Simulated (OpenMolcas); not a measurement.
# Run report: FeO4 (charge −2), excited-state calculation (part 1 of 3)

The run: excited-state calculation of FeO4, charge −2, multiplicity 3. Method and program: MC-PDFT (tOreLYP)/ANO-R1, sfX2C (OpenMolcas 26.06).

The geometry comes from this level: GFN2-xTB.

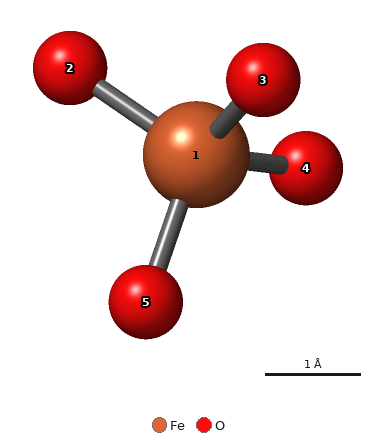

Figure 1. The structure as given in the input (ball-and-stick view, seen at a tilt; atoms are numbered from 1 in the order of the input). Sticks mark near contacts.

The input:
```
* FeO4 MC-PDFT
>>> EXPORT MOLCAS_PRINT=2

&GATEWAY
 Coord=mol.xyz
 Basis=ANO-R1
 Group=NoSym
 RICD

&SEWARD

&RASSCF
 FileOrb=$CurrDir/step2.RasOrb
 Spin=3
 Nactel=8 0 0
 Inactive=26
 Ras2=5
 CIRoot=5 5 1
 OrbListing=Nothing
 OrbAppear=Compact

&MCPDFT
 KSDFT=T:OreLYP
```

File mol.xyz:
```
5

Fe    -0.000620    -0.000390    -0.001170
O      0.012210    -0.019500     1.703770
O      1.604140     0.011480    -0.577370
O     -0.811840     1.397180    -0.547270
O     -0.803880    -1.388770    -0.577970
```

Launched with:
```bash
export MOLCAS_MEM=1860
pymolcas step6.input > step6.log
```

The program's output:
```
--- Start Module: gateway ---

                                              &GATEWAY

                       available to each process: 1.9 GB of memory, 1 thread

++    Symmetry information:
      ---------------------

                    Character Table for C1

                             E
                    a        1  x, y, xy, Rz, z, xz, Ry, yz, Rx, I
--

++    Basis set information:
      ----------------------

      Basis set label: FE.ANO-R...5S4P2D1F.

      Electronic valence basis set:
      ------------------
      Associated Effective Charge  26.000000 au
      Associated Actual Charge     26.000000 au
      Nuclear Model: Finite nucleus - Gaussian distribution
        Gaussian exponent, Xi/bohr**(-2):  2.95784E+08

      Shell  nPrim  nBasis  Cartesian Spherical Contaminant
         s      20       5        X
         p      12       4        X
         d       9       2                 X
         f       5       1                 X

      Basis set label: O.ANO-R...3S2P1D.

      Electronic valence basis set:
      ------------------
      Associated Effective Charge   8.000000 au
      Associated Actual Charge      8.000000 au
      Nuclear Model: Finite nucleus - Gaussian distribution
        Gaussian exponent, Xi/bohr**(-2):  5.86314E+08

      Shell  nPrim  nBasis  Cartesian Spherical Contaminant
         s      13       3        X
         p       8       2        X
         d       4       1                 X
--

++    Molecular structure info:
      -------------------------

                    ************************************************
                    **** Cartesian Coordinates / bohr, angstrom ****
                    ************************************************

     Center  Label                x              y              z                     x              y              z
        1      FE1             -0.001172      -0.000737      -0.002211             -0.000620      -0.000390      -0.001170
        2      O2               0.023074      -0.036850       3.219659              0.012210      -0.019500       1.703770
        3      O3               3.031385       0.021694      -1.091071              1.604140       0.011480      -0.577370
        4      O4              -1.534155       2.640288      -1.034190             -0.811840       1.397180      -0.547270
        5      O5              -1.519113      -2.624395      -1.092205             -0.803880      -1.388770      -0.577970

                    ***************************************
                    *    InterNuclear Distances / bohr    *
                    ***************************************

               1 FE1           2 O2            3 O3            4 O4            5 O5
    1 FE1      0.000000
    2 O2       3.222163        0.000000
    3 O3       3.222192        5.256972        0.000000
    4 O4       3.223357        5.261868        5.263500        0.000000
    5 O5       3.221151        5.259838        5.263917        5.265024        0.000000

                    *******************************************
                    *    InterNuclear Distances / angstrom    *
                    *******************************************

               1 FE1           2 O2            3 O3            4 O4            5 O5
    1 FE1      0.000000
    2 O2       1.705095        0.000000
    3 O3       1.705111        2.781870        0.000000
    4 O4       1.705727        2.784461        2.785324        0.000000
    5 O5       1.704560        2.783387        2.785545        2.786131        0.000000
--

            Nuclear Potential Energy            331.18553321 au

--- Stop Module: gateway /rc=_RC_ALL_IS_WELL_ ---
--- Module gateway spent 2 seconds ---

--- Start Module: seward ---

                                              &SEWARD

                       available to each process: 1.9 GB of memory, 1 thread

               SEWARD will generate:
                  Multipole Moment integrals up to order  2
                  Kinetic Energy integrals
                  Nuclear Attraction integrals (finite nuclei - Gaussian type)
                  One-Electron Hamiltonian integrals
                  Velocity integrals
                  Relativistic X2C integrals
                  Orbital angular momentum around ( -0.0004  -0.0002  -0.0007 )
                  Velocity quadrupole around ( -0.0004  -0.0002  -0.0007 )
                  Atomic mean-field integrals
                  RI decomposed two-electron repulsion integrals stored Cholesky style
                   - acCD auxiliary basis
                   - CD Threshold:   1.00E-04

                   Integrals are discarded if absolute value <: 1.00E-14
                   Integral cutoff threshold is set to       <: 1.00E-16

            Nuclear Potential Energy            331.18553321 au

      Basis set specifications :
      Symmetry species         a
      Basis functions           90

--- Stop Module: seward /rc=_RC_ALL_IS_WELL_ ---
--- Module seward spent 3 seconds ---

--- Start Module: rasscf ---

                                              &RASSCF

                       available to each process: 1.9 GB of memory, 1 thread

      Header of the ONEINT file:
      --------------------------

      OrdInt status: non-squared

      Cartesian coordinates in angstrom:
      -----------------------------------------------------
      No.  Label        X            Y            Z
      -----------------------------------------------------
       1   FE1       -0.00062000  -0.00039000  -0.00117000
       2   O2         0.01221000  -0.01950000   1.70377000
       3   O3         1.60414000   0.01148000  -0.57737000
       4   O4        -0.81184000   1.39718000  -0.54727000
       5   O5        -0.80388000  -1.38877000  -0.57797000
      -----------------------------------------------------
      Nuclear repulsion energy =  331.18553321

++    Wave function specifications:
      -----------------------------

      Number of closed shell electrons          52
      Number of electrons in active shells       8
      Max number of holes in RAS1 space          0
      Max nr of electrons in RAS3 space          0
      Number of inactive orbitals               26
      Number of active orbitals                  5
      Number of secondary orbitals              59
      Spin quantum number                      1.0
      State symmetry                             1
--

++    Orbital specifications:
      -----------------------

      Symmetry species                           1
                                                 a
      Frozen orbitals                            0
      Inactive orbitals                         26
      Active orbitals                            5
      RAS1 orbitals                              0
      RAS2 orbitals                              5
      RAS3 orbitals                              0
      Secondary orbitals                        59
      Deleted orbitals                           0
      Number of basis functions                 90
--

++    CI expansion specifications:
      ----------------------------

      Number of CSFs                            10
      Number of determinants                    10
      Number of root(s) required                 5
      Root chosen for geometry opt.              5
      CI roots used                              1     2     3     4     5
      weights                                0.200 0.200 0.200 0.200 0.200
      highest root included in the CI            5
      max. size of the explicit Hamiltonian     10
--

++    Optimization specifications:
      ----------------------------

      RASSCF algorithm: LK RI/DF
      Maximum number of macro iterations       200
      Maximum number of SX iterations          100
      Threshold for RASSCF energy            1.000E-08
      Threshold for max MO rotation          1.000E-01
      Threshold for max BLB element          1.000E-04
      Level shift parameter                  5.000E-01
      Make Quasi-Newton update
--

      The MO-coefficients are taken from the file:
      step2.RasOrb
      Title: RASSCF average (pseudo-natural) orbitals

      Total molecular charge   -2.00

      ************************************************************************************************************************
      *                                            Wave function control section                                             *
      ************************************************************************************************************************

                                         RASSCF iterations: Energy and convergence statistics
                                         ----------------------------------------------------

          iter iter root      energy       change     param      element    value   shift minimum  type update hh:mm:ss
 Nr of preliminary CI iterations:   1
      Total energies have been shifted. Add                -1000.00 au
        1   1    3    0  -570.60173685    0.00E+00  -1.82E-05   20  38 1 -1.51E-05   0.59   0.00    SX    NO    0:00:00
        2   1    3    0  -570.60173685   -1.77E-09  -7.42E-06   20  38 1 -9.49E-06   0.59   0.00    SX    NO    0:00:00
        3   1    3    0  -570.60173685   -7.39E-10  -6.54E-06   20  38 1 -6.31E-06   0.59   0.00    SX    NO    0:00:00
        4   1    3    0  -570.60173685   -3.91E-10  -6.00E-06   18  33 1 -5.65E-06   0.59   0.00    SX    NO    0:00:00
      Convergence after  4 iterations
        5   1    3    0  -570.60173685   -2.64E-10  -6.00E-06   18  33 1 -5.24E-06   0.59   0.00    SX    NO    0:00:00

      ************************************************************************************************************************
                                                      Wave function printout:
                       occupation of active orbitals, and spin coupling of open shells (u,d: Spin up or down)
      ************************************************************************************************************************

      Note: transformation to natural orbitals
      has been made, which may change the order of the CSFs.

      printout of CI-coefficients larger than  0.05 for root  1
      energy=   -1570.618091
      conf/sym  11111     Coeff  Weight
             4  2u22u   0.99942 0.99885

      printout of CI-coefficients larger than  0.05 for root  2
      energy=   -1570.617141
      conf/sym  11111     Coeff  Weight
             1  222uu  -0.70011 0.49015
             5  2u2u2  -0.24352 0.05930
             7  u222u  -0.62005 0.38446
            10  uu222  -0.25690 0.06600

      printout of CI-coefficients larger than  0.05 for root  3
      energy=   -1570.615427
      conf/sym  11111     Coeff  Weight
             1  222uu  -0.22907 0.05247
             5  2u2u2   0.69436 0.48214
             7  u222u  -0.27302 0.07454
            10  uu222   0.62517 0.39083

      printout of CI-coefficients larger than  0.05 for root  4
      energy=   -1570.612659
      conf/sym  11111     Coeff  Weight
             8  u22u2   0.99943 0.99887

      printout of CI-coefficients larger than  0.05 for root  5
      energy=   -1570.545366
      conf/sym  11111     Coeff  Weight
             2  22u2u  -0.99972 0.99944

      Natural orbitals and occupation numbers for root  1
      sym 1:   1.998907   1.001093   2.000000   1.998907   1.001093

      Natural orbitals and occupation numbers for root  2
      sym 1:   1.874863   1.874863   2.000000   1.125137   1.125137

      Natural orbitals and occupation numbers for root  3
      sym 1:   1.873165   1.126835   2.000000   1.126835   1.873165

      Natural orbitals and occupation numbers for root  4
      sym 1:   1.001098   1.998902   2.000000   1.001098   1.998902

      Natural orbitals and occupation numbers for root  5
      sym 1:   1.999997   2.000000   1.000003   1.999997   1.000003

      ************************************************************************************************************************
      *                                                    Final results                                                     *
      ************************************************************************************************************************

++    Final optimization conditions:
      ------------------------------

      Average CI energy                           -1570.60173685
      RASSCF energy for state  5                  -1570.54536641
      Super-CI energy                                -0.00000000
      RASSCF energy change                           -0.00000000
      Max change in MO coefficients               4.568E-06
      Max non-diagonal density matrix element    -5.996E-06
      Maximum BLB matrix element                 -5.239E-06
      (orbital pair  18,  33 in symmetry   1)
      Norm of electronic gradient            9.538E-02
--

      Final state energy(ies):
      ------------------------

::    RASSCF root number  1 Total energy:  -1570.61809139
::    RASSCF root number  2 Total energy:  -1570.61714105
::    RASSCF root number  3 Total energy:  -1570.61542681
::    RASSCF root number  4 Total energy:  -1570.61265859
::    RASSCF root number  5 Total energy:  -1570.54536641
      Von Neumann Entropy (Root   1) =  1.00109

      Mulliken population analysis for root number:  1
      -----------------------------------------------

++    Molecular charges:
      ------------------

      Mulliken charges per centre
      ---------------------------

                FE1     O2      O3      O4      O5
      Total   24.9668  8.9475  8.9475  8.5723  8.5659

      N-E      1.0332 -0.9475 -0.9475 -0.5723 -0.5659

      Total electronic charge=   60.000000

      Total            charge=   -2.000000
--

      Expectation values of various properties for root number:  1
      -----------------------------------------------------------

++    Molecular properties:
      ---------------------
```

Run time: the OpenMolcas run behind this (5 atoms in its input) took 13 s (wall time) on one thread of Intel Xeon Platinum 8581C (Emerald Rapids). The host was shared with other jobs.
